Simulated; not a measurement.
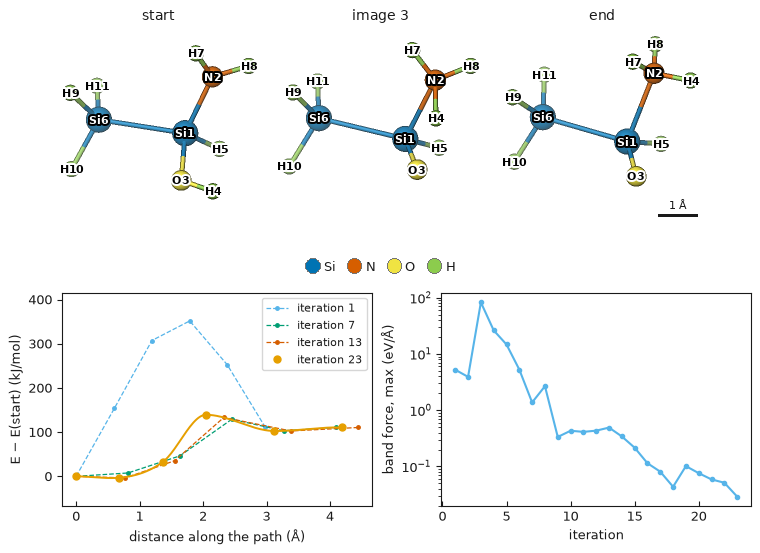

A nudged-elastic-band calculation for Si$_{2}$NH$_{7}$O. Images are numbered from 0 (start) to 5 (end). The plot follows the band through its iterations. The picture is a ball-and-stick view, seen at a tilt.

Level of theory: RKS revPBE-D4/def2-SVPD. Run with 4 movable images; climbing image.

### Did the band converge, and can the barrier be trusted?

The run is converged, with reservations. The band converged in 23 iterations. The largest component of the band force went from 5.2 to 0.029 eV/Å. The climbing image converged on the top of the path. The largest force component is 1.24 eV/Å at the start and 2.27 eV/Å at the end; unless such forces sit on atoms held in place, that end is no minimum, and the barrier measured from it can be far off. The first iteration put the highest image at 351.5 kJ/mol. Relative to the start the highest point is image 3 at +139.2 kJ/mol and the end lies at +110.5 kJ/mol, but the profile dips to +102.6 kJ/mol at image 4 on the way, so an end point isn't at the bottom of its valley along this path.

Cost: 2.9 min on 4 threads of Arm Neoverse V1, with other jobs on the host.
